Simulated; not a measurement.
# SrLiH3 (Pm-3m): from the cell to its phonons, part 2 of 3

How does SrLiH3 (Pm-3m) vibrate, and is this structure a minimum?

DFT PBEsol, scalar-relativistic, plane waves, PAW.

So far. Step 3 (Tight relaxation): The forces vanish by symmetry and the pressure is -0.005 GPa, within the tolerances set. The cell now holds 19.37 Å³/atom. The relaxed cell has a = 4.592 Å (conventional setting).

### 4. Zone-centre response

The zone centre comes first: it holds the modes that light can see, as far as symmetry allows. The response to a homogeneous field gives the Born charges and the dielectric tensor, and its change with displacement the Raman tensors.

Input file input.yaml:

```yaml
crystal:
  lattice:
    - [4.592489, 0.0, 0.0]
    - [0.0, 4.592489, 0.0]
    - [0.0, 0.0, 4.592489]
  atoms:
    - { symbol: Li, position: [0.0, 0.0, 0.0] }
    - { symbol: Sr, position: [0.5, 0.5, 0.5] }
    - { symbol: H, position: [0.0, 0.5, 0.5] }
    - { symbol: H, position: [0.5, 0.0, 0.5] }
    - { symbol: H, position: [0.5, 0.5, 0.0] }
kpoints:
  mp_grid: { grid: [6, 6, 6] }
hamiltonian:
  xc: pbesol
scf:
  occupations: { method: fixed }
output:
  eigenvalues: true
phonons:
  method: dfpt
  dielectric: true
  rigid_motions: translations
  raman: true
```

On the command line:

```sh
$ dft run input.yaml --threads 4 --pin off --max-ram 7168MiB --backend cpu --events-out ev --progress --plain --runs-dir out
```

Numbers of over 12 decimals in the logs are rounded to 6 here.

Log:

```text
[...]
Crystal: 5 atoms, lattice volume = 96.860 Å³
Basis set: ecut = 420 eV, 1863 PW (Γ), exchange–correlation on 64×64×64 points (8 copies of the dense FFT grid, shifted against one another)
Bands: 13, of which v1, the nominal top of the filled ones, is band 8 counted from 1 (7 counted from 0)
Symmetry: 48 space group operations
k-points: 80 of 216 (irreducible under 2 space group operations, time reversal used)
[...]
SCF iter   1: F=—  HF=-3742.325669 eV  |F-HF|=—  |Δ(HF+E_count)|=         —  Δρ=6.22e-3  dr2=3.63e-2  ethr=1.77e-3  ⟨swp⟩=5.4  Hψ=6034  notcnv=0  defer=143
[...]
SCF iter   8: F=-3742.316090 eV  HF=-3742.316090 eV  |F-HF|=2.27e-12  |Δ(HF+E_count)|=  2.56e-10  Δρ=1.24e-7  dr2=1.19e-11  ethr=1.00e-12  ⟨swp⟩=13.8  Hψ=8184  notcnv=0
SCF 1 converged in 8 iterations: F = -3742.316090 eV  dr2 = 1.19e-11
[...]
DFPT response loops at Γ: preconditioner auto → none (the input reference at scf.mixing.eps_inf says where Resta's filter doesn't serve); β = 0.50; Broyden in place of MSR1
── the response to a field inside a basis, on 8×8×8 k-points: an SCF that follows is theirs, and a resumed run solves both again ──
Bands: 9, of which v1, the nominal top of the filled ones, is band 8 counted from 1 (7 counted from 0)
k-points: 20
[...]
Eigensolver: Dense (20 Hₖ)
SCF iter   1: F=—  HF=-3742.315445 eV  |F-HF|=—  |Δ(HF+E_count)|=         —  Δρ=1.65e-4  dr2=5.39e-6  ethr=1.00e-1
[...]
SCF iter   6: F=-3742.315451 eV  HF=-3742.315451 eV  |F-HF|=3.18e-12  |Δ(HF+E_count)|=  9.55e-12  Δρ=5.94e-8  dr2=3.41e-12  ethr=1.00e-12
SCF 1 converged in 6 iterations: F = -3742.315451 eV  dr2 = 3.41e-12
[...]
SCF converged after 8 iterations
Free energy (F): -3742.316090 eV
[...]
Internal energy: -3742.316090 eV  (E = F + TS)
E sigma→0 (E₀):  -3742.316090 eV
Fermi energy:    0.728934 eV
[...]
--- Band table (eV; the first three rows and the last of 80) ---
  k-point 0: bands = [... 4 lower, -14.1344, -2.5208, -0.2760, -0.2760, 5.8719, 5.8719, 5.8719, 6.0188, ... 1 higher]
  k-point 1: bands = [... 4 lower, -14.1330, -2.3349, -0.2409, -0.2081, 4.9764, 5.6973, 5.6973, 6.7627, ... 1 higher]
  k-point 2: bands = [... 4 lower, -14.1302, -1.9098, -0.1685, -0.1486, 4.5404, 5.3997, 5.3997, 6.9868, ... 1 higher]
  k-point 79: bands = [... 4 lower, -14.2440, 0.7289, 0.7289, 0.7289, 2.9947, 2.9947, 2.9947, 5.1763, ... 1 higher]
--- Phonons (Γ-DFPT): 4 representative perturbations + reference, on 80 of 216 k-points (Σ response iterations 12) ---
  k mesh reduced under 2 symmetry operations, with k and −k counted as one. Each operation leaves every solved perturbation unchanged. A smaller set is not considered because the run solves the response to a homogeneous field
  ASR residual: 7.817e-5 → 0.000e0 eV/Å²; symmetrization residual: 3.658e-7 eV/Å²
  ASR residual per site (eV/Å²): 4.69e-6 7.82e-5 2.67e-5 2.67e-5 2.67e-5
  Γ frequencies (cm⁻¹): -421.08 -421.08 -421.08 -418.92 -418.92 -418.92 0.00 0.00 0.00 241.57 241.57 241.57 1287.02 1287.02 1287.02
  ε∞ (high-frequency dielectric tensor):
        3.840646     0.000000     0.000000
        0.000000     3.840646     0.000000
        0.000000     0.000000     3.840646
  softest optical mode at Γ: -421.08 cm⁻¹; the repairs (sum rule, projections) moved no ω² at Γ by more than (2.95 cm⁻¹)²
  Born effective charges Z* (e; rows j = field, columns β = displacement):
    site 0:
         1.42477   -0.00000   -0.00000
        -0.00000    1.42477    0.00000
         0.00000    0.00000    1.42477
    site 1:
         1.59544    0.00000    0.00000
         0.00000    1.59544    0.00000
        -0.00000    0.00000    1.59544
    site 2:
        -0.98612   -0.00000   -0.00000
        -0.00000   -1.01704    0.00000
         0.00000    0.00000   -1.01704
    site 3:
        -1.01704   -0.00000   -0.00000
        -0.00000   -0.98612    0.00000
         0.00000    0.00000   -1.01704
    site 4:
        -1.01704   -0.00000   -0.00000
        -0.00000   -1.01704    0.00000
         0.00000    0.00000   -0.98612
  Z* charge neutrality: 5.356e-4 e pre-enforcement
  solved inside a basis spanned on kpoints, on 8×8×8 k-points transformed towards the longest dipole: ε∞ is read to err by 9.3e-3, Z* by 1.1e-2 e (field_mesh: kpoints solves on kpoints); Z* is corrected for what the basis lacks
  Raman tensors (in the event stream and the table raman_tensors.tsv): an entry may err by 5.8e-3 Å², one of the second-order susceptibility by 2.4e-19 pm/V (basis, points and sum rule); their sum over the sites missed zero by 7.680e-20 Å² ahead of its enforcement
  optical modes at Γ without the LO–TO term, one row a degenerate level:
      ω (cm⁻¹)  modes    IR ((D/Å)²/amu)  static Raman (Å⁴/amu)  depolarisation
       -421.08      3             0.0000                 0.0000               —
       -418.92      3           156.7198                 0.0000               —
        241.57      3            12.2219                 0.0000               —
       1287.02      3            62.1310                 0.0000               —
  optical modes at Γ + LO–TO along q̂ = [1.0000, 0.0000, 0.0000]:
      ω (cm⁻¹)  modes    IR ((D/Å)²/amu)  static Raman (Å⁴/amu)  depolarisation
       -421.08      3             0.0000                 0.0000               —
       -418.92      2           104.4799                 0.0000               —
        114.41      1             8.7806                 0.0000               —
        241.57      2             8.1479                 0.0000               —
        411.29      1            38.9518                 0.0000               —
       1287.02      2            41.4207                 0.0000               —
       1341.14      1            29.2918                 0.0000               —
  optical modes at Γ + LO–TO along q̂ = [0.0000, 1.0000, 0.0000]:
      ω (cm⁻¹)  modes    IR ((D/Å)²/amu)  static Raman (Å⁴/amu)  depolarisation
       -421.08      3             0.0000                 0.0000               —
       -418.92      2           104.4799                 0.0000               —
        114.41      1             8.7806                 0.0000               —
        241.57      2             8.1479                 0.0000               —
        411.29      1            38.9518                 0.0000               —
       1287.02      2            41.4207                 0.0000               —
       1341.14      1            29.2918                 0.0000               —
  optical modes at Γ + LO–TO along q̂ = [0.0000, 0.0000, 1.0000]:
      ω (cm⁻¹)  modes    IR ((D/Å)²/amu)  static Raman (Å⁴/amu)  depolarisation
       -421.08      3             0.0000                 0.0000               —
       -418.92      2           104.4799                 0.0000               —
        114.41      1             8.7806                 0.0000               —
        241.57      2             8.1479                 0.0000               —
        411.29      1            38.9518                 0.0000               —
       1287.02      2            41.4207                 0.0000               —
       1341.14      1            29.2918                 0.0000               —
```

Elapsed: 37 s, on 4 threads of AMD EPYC 9R45, shared host; peak memory 0.9 GiB.

This step gave:

| Item | Value |
| --- | --- |
| sum-rule residual before enforcement | 7.82e-5 eV/Å² |
| miss of the charge sum rule | 5.36e-4 e |
| estimated error of the dielectric tensor | 0.009341 |
| estimated error of the Born charges | 0.01071 e |
| point group | m-3m |
| highest optical mode at the zone centre (no LO-TO term) | 1287 cm⁻¹ |
| lowest optical zone-centre mode | -421.1 cm⁻¹ |
| mean high-frequency dielectric constant | 3.841 |
| largest Born charge (third of the trace) | 1.595 e |
| top of the zone-centre spectrum with the field | 1341 cm⁻¹ |

Without the LO-TO term. Patterns of degenerate modes are one choice out of their space. The modes at Γ (shares of kinetic energy by element, %) (negative means imaginary):

```
mode  frequency (cm⁻¹)  symmetry  Li %  Sr %  H %
   1            -421.1       T2u     0     0  100
   2            -421.1       T2u     0     0  100
   3            -421.1       T2u     0     0  100
   4            -418.9       T1u    32     0   67
   5            -418.9       T1u    32     0   67
   6            -418.9       T1u    32     0   67
   7               0.0  acoustic     7    90    3
   8               0.0  acoustic     7    90    3
   9               0.0  acoustic     7    90    3
  10             241.6       T1u    60     9   30
  11             241.6       T1u    60     9   30
  12             241.6       T1u    60     9   30
  13            1287.0       T1u     0     1   99
  14            1287.0       T1u     0     1   99
  15            1287.0       T1u     0     1   99
```

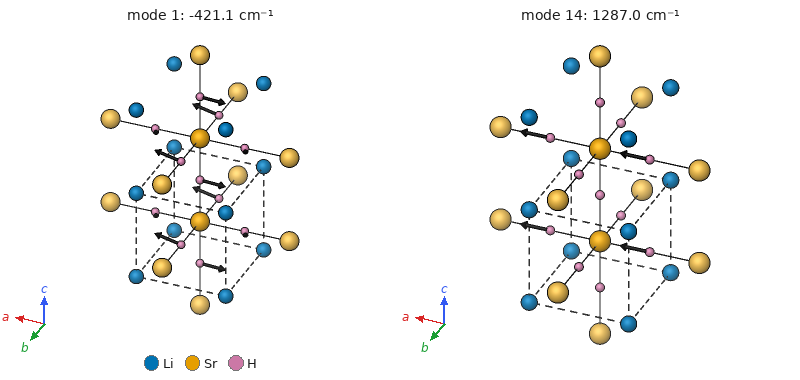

Displacement patterns of modes 1 and 14 at Γ; arrows are exaggerated. 1×1×2 cells are drawn. Some periodic images of atoms are drawn too.

Optical modes at the zone centre, without and with the macroscopic field of the longitudinal modes; each column is sorted by frequency, so a row need not hold one and the same mode. Modes with and without the field, by row:

```
rank among optical modes  no field (cm⁻¹)  q along (1, 0, 0) (cm⁻¹)
                       1           -421.1                    -421.1
                       2           -421.1                    -421.1
                       3           -421.1                    -421.1
                       4           -418.9                    -418.9
                       5           -418.9                    -418.9
                       6           -418.9                     114.4
                       7            241.6                     241.6
                       8            241.6                     241.6
                       9            241.6                     411.3
                      10             1287                      1287
                      11             1287                      1287
                      12             1287                      1341
```

Born charge (rows field, columns displacement) (e), principal values of the symmetric part by kind of site:

| atom | atoms with these values | low | middle | high | mean |
| --- | --- | --- | --- | --- | --- |
| Li1 | 1 | 1.42 | 1.42 | 1.42 | 1.42 |
| Sr2 | 1 | 1.60 | 1.60 | 1.60 | 1.60 |
| H3 | 3 | -1.02 | -1.02 | -0.99 | -1.01 |

In full for Sr2:

```
1.60 0.00 0.00
0.00 1.60 0.00
0.00 0.00 1.60
```

High-frequency dielectric tensor:

```
3.84 0.00 0.00
0.00 3.84 0.00
0.00 0.00 3.84
```

Transverse modes; imaginary modes are left out. Lines of the infrared spectrum (strongest = 100):

| position (cm⁻¹) | label | relative intensity |
| --- | --- | --- |
| 242 | T1u | 20 |
| 1287 | T1u | 100 |

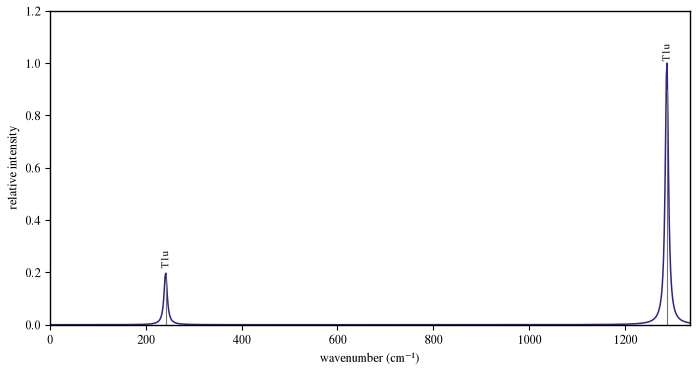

The infrared spectrum, broadened with Lorentzians of width 8 cm⁻¹; bars mark the lines.

Before it was imposed, the acoustic sum rule was missed by 7.8e-5 eV/Å² and the charge sum rule by 5.4e-4 e. Small misses are needed for a sound result but don't prove that mesh and cutoff are converged. The lowest optical mode is imaginary, 421.1i cm⁻¹, so the energy falls along it.

(Continued in part 3 of 3.)

[Logs are printed without paths, hosts, clocks, repeated set-up lines and the standing remarks that a program may print on its own settings, such as how far it seeks lower states.]

[Hosts, paths, dates, database ids (printed as entryN), source tags and the programs' standing remarks are cut or masked in the printed files.]
